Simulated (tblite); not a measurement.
Geometry relaxation of CH11NSi3 (part 1 of 4)

CH11NSi3, SMILES NC([SiH3])([SiH3])[SiH3], computed with GFN2-xTB geometry optimisation, gas phase (tblite 0.8.0).

It belongs to a series of runs on one base structure; here: H on C replaced by NH2.

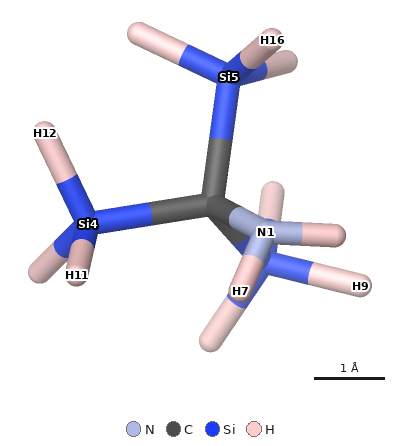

*The input geometry (stick view, seen at a tilt; atoms are numbered from 1 in the order of the input).*

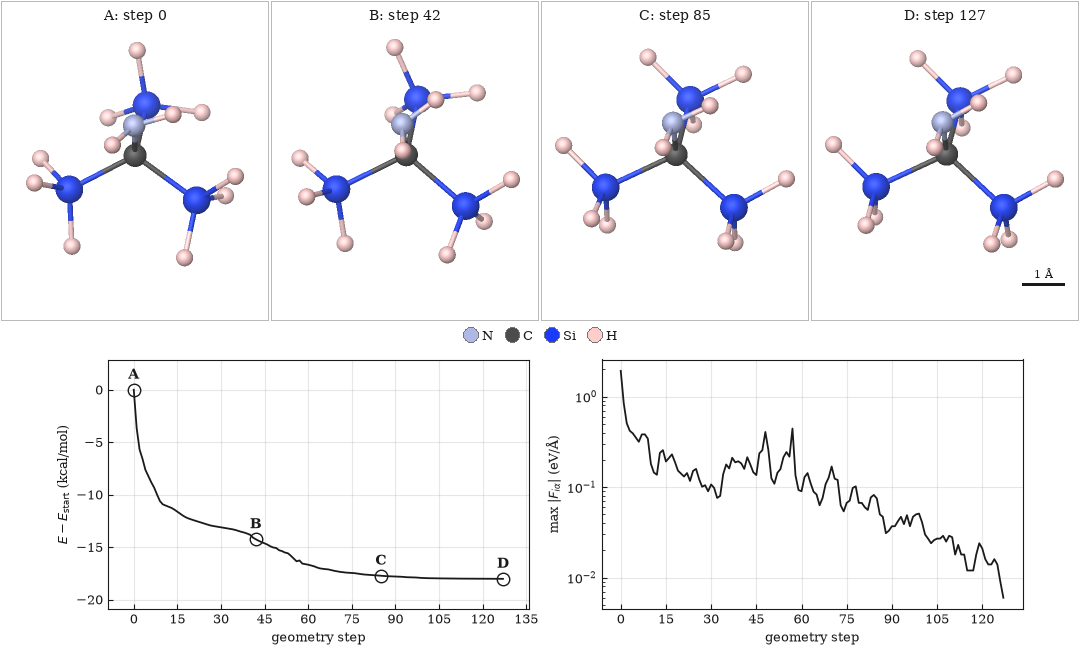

*Frames of the relaxation (ball-and-stick view, seen at a tilt) above the curves, on which the letters mark them (steps are counted from 0).*

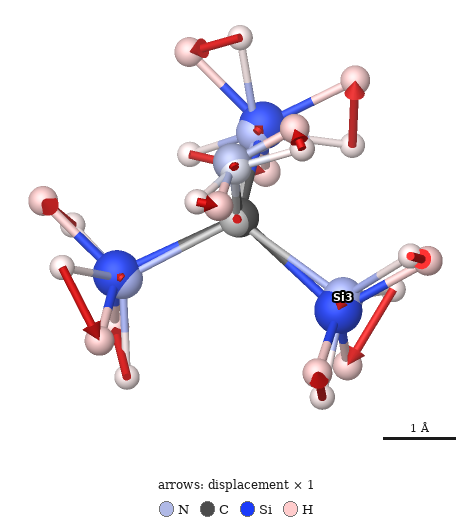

*Start (faint) and end (solid) with the displacements as red arrows, at true length (ball-and-stick view, seen at a tilt). The two geometries are laid on each other by the best rigid fit.*

Over 127 geometry steps the energy falls by 18.0 kcal/mol. The largest force component goes from 1.9 to 0.006 eV/Å. The largest move after the best rigid fit is that of H8, 1.25 Å. Largest moves by element: H 1.25 Å, Si 0.19 Å, N 0.11 Å, C 0.09 Å. Distances before and after: C2–Si4 1.829 → 1.910 Å, C2–Si3 1.855 → 1.913 Å, C2–Si5 1.874 → 1.910 Å, N1–C2 1.449 → 1.482 Å. Among the angles that change: H6–N1–H7 114.0° → 107.3°, Si3–C2–Si5 105.8° → 112.4°, C2–Si4–H13 116.2° → 109.9°. (Atoms are counted from 1 in the order of the input.)

These pictures come from the run below.

### Input
```
{"job": {"kind": "relax", "xc": "GFN2-xTB", "basis": "xTB"}, "charge": 0, "multiplicity": 1}
N      0.173600    -0.862700     1.413200
C     -0.015400    -0.162400     0.158600
Si     1.647200    -0.011200    -0.651100
Si    -1.330600    -0.953900    -0.836500
Si    -0.560000     1.591300     0.533700
H      1.042200    -0.562300     1.858800
H      0.071300    -1.888300     1.339100
H      1.821900     1.378400    -1.156600
H      2.659400    -0.139300     0.417800
H      1.855800    -0.936700    -1.750900
H     -1.741500    -2.215400    -0.157200
H     -2.516900    -0.086600    -0.774800
H     -1.008500    -1.229000    -2.204100
H     -1.678000     1.938700    -0.357100
H      0.527700     2.523100     0.213900
H     -0.955800     1.625100     1.941600
```

The first line tells a small driver script what to run in tblite; the rest is the geometry in Å.

Command:
```bash
OMP_NUM_THREADS=1 python <driver script> task.json out
```

### The program's output
```
step      E/eV     max force
  0    -429.78352    2.200
  1    -429.94248    1.023
  2    -430.03068    0.593
  3    -430.06880    0.479
  4    -430.11433    0.457
  5    -430.13950    0.452
  6    -430.16562    0.351
  7    -430.18771    0.389
  8    -430.21661    0.383
  9    -430.24357    0.373
 10    -430.25736    0.217
 11    -430.26214    0.172
 12    -430.26652    0.158
 13    -430.27196    0.245
 14    -430.27914    0.257
 15    -430.28765    0.273
 16    -430.29632    0.234
 17    -430.30448    0.237
 18    -430.31127    0.195
 19    -430.31636    0.169
 20    -430.32051    0.168
 21    -430.32427    0.177
 22    -430.32799    0.162
 23    -430.33180    0.155
 24    -430.33554    0.165
 25    -430.33938    0.160
 26    -430.34313    0.158
 27    -430.34598    0.131
 28    -430.34803    0.109
 29    -430.35001    0.105
 30    -430.35225    0.111
 31    -430.35456    0.107
 32    -430.35651    0.104
 33    -430.35820    0.086
 34    -430.36026    0.144
 35    -430.36322    0.185
 36    -430.36691    0.169
 37    -430.37077    0.230
 38    -430.37371    0.258
 39    -430.37792    0.216
 40    -430.38287    0.187
 41    -430.39458    0.186
 42    -430.40167    0.216
 43    -430.40796    0.200
 44    -430.41364    0.179
 45    -430.41834    0.191
 46    -430.42360    0.239
 47    -430.43067    0.259
 48    -430.43554    0.436
 49    -430.43757    0.283
 50    -430.44692    0.159
 51    -430.45043    0.133
 52    -430.45634    0.167
 53    -430.45915    0.188
 54    -430.46919    0.229
 55    -430.48071    0.271
 56    -430.49259    0.246
 57    -430.48897    0.453
 58    -430.50210    0.148
 59    -430.50414    0.100
 60    -430.50660    0.095
 61    -430.50988    0.173
 62    -430.51304    0.182
 63    -430.51801    0.146
 64    -430.52171    0.125
 65    -430.52356    0.086
 66    -430.52470    0.086
 67    -430.52624    0.091
 68    -430.52910    0.138
 69    -430.53192    0.142
 70    -430.53431    0.176
 71    -430.53625    0.127
 72    -430.53778    0.124
 73    -430.53913    0.071
 74    -430.53994    0.060
 75    -430.54064    0.076
 76    -430.54163    0.082
 77    -430.54340    0.102
 78    -430.54536    0.105
 79    -430.54684    0.081
 80    -430.54775    0.076
 81    -430.54859    0.065
 82    -430.54956    0.063
 83    -430.55058    0.083
 84    -430.55149    0.085
 85    -430.55233    0.076
 86    -430.55318    0.057
 87    -430.55398    0.049
 88    -430.55443    0.035
 89    -430.55470    0.036
 90    -430.55499    0.040
 91    -430.55553    0.054
 92    -430.55642    0.065
 93    -430.55752    0.058
 94    -430.55830    0.049
 95    -430.55872    0.052
 96    -430.55903    0.045
 97    -430.55944    0.064
 98    -430.56049    0.062
 99    -430.56128    0.063
100    -430.56188    0.058
101    -430.56226    0.043
102    -430.56255    0.041
103    -430.56277    0.035
104    -430.56294    0.037
105    -430.56310    0.036
106    -430.56326    0.030
107    -430.56344    0.031
108    -430.56359    0.027
109    -430.56371    0.030
110    -430.56382    0.032
111    -430.56394    0.027
112    -430.56406    0.026
113    -430.56417    0.019
114    -430.56424    0.019
115    -430.56428    0.014
116    -430.56431    0.014
117    -430.56435    0.016
118    -430.56442    0.021
119    -430.56454    0.032
120    -430.56466    0.030
121    -430.56475    0.017
122    -430.56479    0.015
123    -430.56483    0.015
124    -430.56487    0.020
125    -430.56492    0.019
126    -430.56496    0.012
127    -430.56498    0.007
```

### Trajectory as extended XYZ (Å, eV, eV/Å), 50 of the 128 frames kept, from step=0 to step=127
```
16
Properties=species:S:1:pos:R:3:forces:R:3 step=0 energy=-429.78352
N     0.1736   -0.8627    1.4132   -0.3060  -0.8010   1.3420
C    -0.0154   -0.1624    0.1586    0.7390   0.3800   0.0620
Si    1.6472   -0.0112   -0.6511    1.3800   0.6410  -0.8440
Si   -1.3306   -0.9539   -0.8365   -1.9260  -1.0630  -0.0180
Si   -0.5600    1.5913    0.5337   -0.5260   1.0060   0.4790
H     1.0422   -0.5623    1.8588   -0.3630  -0.5830  -0.0180
H     0.0713   -1.8883    1.3391    0.4970   0.8610   0.1170
H     1.8219    1.3784   -1.1566    0.1150  -0.4900  -0.1510
H     2.6594   -0.1393    0.4178   -0.0260  -0.1280  -0.1800
H     1.8558   -0.9367   -1.7509    0.1310  -0.2000  -0.0600
H    -1.7415   -2.2154   -0.1572    0.1810   0.2070  -0.2340
H    -2.5169   -0.0866   -0.7748   -0.0990  -0.2690  -0.2200
H    -1.0085   -1.2290   -2.2041    0.2270  -0.0990  -0.6150
H    -1.6780    1.9387   -0.3571    0.1210   0.2480   0.1600
H     0.5277    2.5231    0.2139   -0.1740   0.1820   0.2670
H    -0.9558    1.6251    1.9416    0.0290   0.1080  -0.0860
16
Properties=species:S:1:pos:R:3:forces:R:3 step=3 energy=-430.06880
N     0.1420   -0.8632    1.4635   -0.1600   0.3080  -0.0590
C     0.0070   -0.1542    0.1598   -0.1370   0.0180  -0.0790
Si    1.7086    0.0110   -0.6873   -0.1530  -0.2360   0.0630
Si   -1.3968   -0.9927   -0.8380    0.3550   0.1840  -0.0870
Si   -0.5800    1.6320    0.5551    0.0890  -0.1590  -0.0100
H     1.0327   -0.5983    1.8699   -0.0930  -0.2410   0.2080
H     0.1027   -1.8684    1.3443    0.2220   0.0060   0.0230
H     1.8340    1.3642   -1.1756    0.2160   0.2090  -0.3730
H     2.6653   -0.1485    0.4080    0.2320  -0.1120  -0.0520
H     1.8672   -0.9527   -1.7589    0.1740  -0.1860  -0.1210
H    -1.7377   -2.2228   -0.1632   -0.0930  -0.4190   0.0800
H    -2.5371   -0.0983   -0.7899   -0.3690  -0.0830  -0.1700
H    -0.9987   -1.2339   -2.2304   -0.0240  -0.0170   0.0590
H    -1.6759    1.9590   -0.3495   -0.0830   0.2810   0.0400
H     0.5175    2.5407    0.2329   -0.0720   0.2880   0.2260
H    -0.9583    1.6351    1.9478   -0.1020   0.1570   0.2530
16
Properties=species:S:1:pos:R:3:forces:R:3 step=5 energy=-430.13950
N     0.1141   -0.8458    1.4813    0.3310  -0.0660  -0.3000
C     0.0083   -0.1483    0.1558   -0.1040   0.0350   0.0440
Si    1.7278    0.0064   -0.7017   -0.3530  -0.0780   0.0930
Si   -1.4057   -1.0002   -0.8433    0.1930   0.0900   0.1240
Si   -0.5842    1.6414    0.5660    0.0510  -0.1420   0.0120
H     1.0220   -0.6323    1.8927   -0.2110   0.1610   0.1270
H     0.1339   -1.8548    1.3490   -0.1190   0.0310  -0.0450
H     1.8570    1.3698   -1.2135    0.1540  -0.1180  -0.1990
H     2.6862   -0.1620    0.3982    0.1520  -0.0810  -0.1210
H     1.8865   -0.9748   -1.7715    0.1280  -0.0500   0.0240
H    -1.7420   -2.2558   -0.1621    0.0170  -0.0080  -0.1270
H    -2.5744   -0.1125   -0.8110   -0.0610  -0.2550  -0.1370
H    -0.9956   -1.2378   -2.2391   -0.0520  -0.0050   0.1560
H    -1.6807    1.9912   -0.3416   -0.0010   0.1890   0.1140
H     0.5064    2.5719    0.2607   -0.0800   0.1810   0.2100
H    -0.9672    1.6525    1.9688   -0.0450   0.1170   0.0240
16
Properties=species:S:1:pos:R:3:forces:R:3 step=8 energy=-430.21661
N     0.1201   -0.8406    1.4615   -0.0060  -0.1600   0.1630
C     0.0004   -0.1358    0.1565    0.1230   0.0700   0.0070
Si    1.7095   -0.0065   -0.7102    0.2910   0.0910  -0.1660
Si   -1.3980   -1.0006   -0.8315   -0.2720  -0.1350   0.0120
Si   -0.5855    1.6437    0.5828   -0.0940   0.3110   0.0910
H     0.9900   -0.6338    1.9398    0.0170   0.3830  -0.0050
H     0.1471   -1.8446    1.3426   -0.1480  -0.2100  -0.1700
H     1.9036    1.3476   -1.2822   -0.0220  -0.3750   0.0350
H     2.7252   -0.1886    0.3619   -0.1660  -0.0090  -0.2530
H     1.9251   -1.0035   -1.7755   -0.0360   0.0720   0.2000
H    -1.7411   -2.2872   -0.1830    0.1200   0.2090  -0.1390
H    -2.6197   -0.1708   -0.8546    0.1410  -0.2160  -0.0190
H    -0.9984   -1.2427   -2.2245    0.0370  -0.0050   0.0630
H    -1.6828    2.0537   -0.3118    0.0760   0.0120   0.1470
H     0.4797    2.6302    0.3257   -0.0640  -0.0410   0.1570
H    -0.9829    1.6885    1.9912    0.0020   0.0020  -0.1240
16
Properties=species:S:1:pos:R:3:forces:R:3 step=10 energy=-430.25736
N     0.1277   -0.8476    1.4542   -0.1810  -0.0220   0.1170
C     0.0012   -0.1233    0.1586    0.0520   0.0400   0.0300
Si    1.7110   -0.0111   -0.7239    0.1760  -0.0450  -0.0440
Si   -1.4046   -1.0062   -0.8221    0.0390   0.0350  -0.0860
Si   -0.5906    1.6622    0.5987    0.0110   0.0980   0.0260
H     0.9679   -0.6059    1.9693   -0.0230   0.1770  -0.1210
H     0.1439   -1.8524    1.3263    0.0510  -0.0280  -0.0910
H     1.9329    1.3081   -1.3254   -0.0580  -0.0840  -0.0100
H     2.7401   -0.2067    0.3208   -0.1140   0.0120  -0.0900
H     1.9477   -1.0176   -1.7642   -0.0940  -0.0540   0.0710
H    -1.7322   -2.2940   -0.2061    0.0750  -0.0190   0.0410
H    -2.6398   -0.2243   -0.8842   -0.0210  -0.0010   0.0530
H    -0.9982   -1.2461   -2.2086    0.0910  -0.0120  -0.0420
H    -1.6798    2.0957   -0.2822   -0.0330  -0.0220   0.0330
H     0.4587    2.6660    0.3796    0.0750  -0.0290   0.0840
H    -0.9936    1.7122    1.9980   -0.0450  -0.0450   0.0310
16
Properties=species:S:1:pos:R:3:forces:R:3 step=13 energy=-430.27196
N     0.1114   -0.8488    1.4615    0.0260   0.0850  -0.1320
C     0.0057   -0.1158    0.1626   -0.0890   0.0090  -0.0310
Si    1.7224   -0.0179   -0.7311   -0.2390  -0.0370   0.0400
Si   -1.4005   -1.0039   -0.8275    0.0690   0.0240   0.0080
Si   -0.5904    1.6751    0.6069    0.0240  -0.0800   0.0200
H     0.9549   -0.5798    1.9625   -0.1200   0.0030  -0.0430
H     0.1513   -1.8539    1.3121    0.0960   0.1250   0.0060
H     1.9343    1.2901   -1.3409   -0.0330   0.0510  -0.0660
H     2.7361   -0.2112    0.3038    0.1120  -0.0200   0.1260
H     1.9425   -1.0324   -1.7555   -0.0680  -0.1550  -0.0440
H    -1.7193   -2.2969   -0.2082    0.0890   0.0370   0.0070
H    -2.6480   -0.2389   -0.8857    0.0180   0.0050   0.0430
H    -0.9859   -1.2486   -2.2109    0.0780   0.0040  -0.0420
H    -1.6834    2.1050   -0.2703   -0.0180  -0.0110   0.0170
H     0.4641    2.6736    0.4051    0.0940  -0.0020   0.0570
H    -1.0026    1.7130    2.0042   -0.0390  -0.0400   0.0330
16
Properties=species:S:1:pos:R:3:forces:R:3 step=16 energy=-430.29632
N     0.0820   -0.8370    1.4505    0.1460   0.0820  -0.1380
C    -0.0036   -0.0967    0.1609   -0.1170   0.0640  -0.1920
Si    1.7074   -0.0397   -0.7385    0.0040   0.0340  -0.0210
Si   -1.3808   -0.9945   -0.8408   -0.1910  -0.1090  -0.0470
Si   -0.5857    1.6894    0.6269   -0.0450   0.0330   0.0310
H     0.9099   -0.5214    1.9435   -0.0160  -0.0810   0.2100
H     0.1834   -1.8352    1.2835    0.0760   0.1020   0.0640
H     1.9280    1.2591   -1.3824   -0.0600  -0.0750  -0.0050
H     2.7428   -0.2225    0.2893   -0.0150   0.0060   0.0360
H     1.9153   -1.0891   -1.7413   -0.0950  -0.0410   0.0590
H    -1.6743   -2.2942   -0.2108    0.1030   0.0920  -0.0470
H    -2.6574   -0.2676   -0.8793    0.1260  -0.0130  -0.0070
H    -0.9462   -1.2515   -2.2206    0.0090   0.0560   0.0320
H    -1.6921    2.1202   -0.2418    0.1020   0.0040   0.0390
H     0.4917    2.6843    0.4680   -0.0480  -0.1110   0.0360
H    -1.0279    1.7054    2.0214    0.0190  -0.0420  -0.0480
16
Properties=species:S:1:pos:R:3:forces:R:3 step=18 energy=-430.31127
N     0.0750   -0.8221    1.4309    0.0390   0.0250   0.0190
C    -0.0186   -0.0796    0.1454    0.0720   0.0390  -0.0920
Si    1.6951   -0.0521   -0.7443    0.1740   0.0040  -0.0370
Si   -1.3799   -0.9958   -0.8524   -0.0410  -0.0310  -0.0850
Si   -0.5856    1.6992    0.6420   -0.0290   0.0160  -0.0110
H     0.8786   -0.4908    1.9497    0.0470   0.0050   0.1890
H     0.2107   -1.8147    1.2701    0.0520   0.0030   0.0030
H     1.9212    1.2340   -1.4123   -0.0500  -0.0830  -0.0010
H     2.7478   -0.2303    0.2823   -0.1650   0.0360  -0.0760
H     1.8917   -1.1300   -1.7280   -0.1030   0.0440   0.1280
H    -1.6379   -2.2880   -0.2162    0.0440  -0.0780   0.0140
H    -2.6566   -0.2880   -0.8776   -0.0210   0.0670  -0.0420
H    -0.9206   -1.2491   -2.2240   -0.0370   0.0590   0.0020
H    -1.6902    2.1330   -0.2201    0.0620   0.0560  -0.0190
H     0.5049    2.6847    0.5131   -0.0680  -0.1150   0.0170
H    -1.0433    1.6984    2.0302    0.0230  -0.0480  -0.0090
```

Run time: the GFN2-xTB geometry optimisation behind this (16 atoms in its input) needed 1.5 s (wall time) on one thread of Arm Neoverse N1, with a peak memory of 0.18 GiB. The host was shared, so the time is rough.
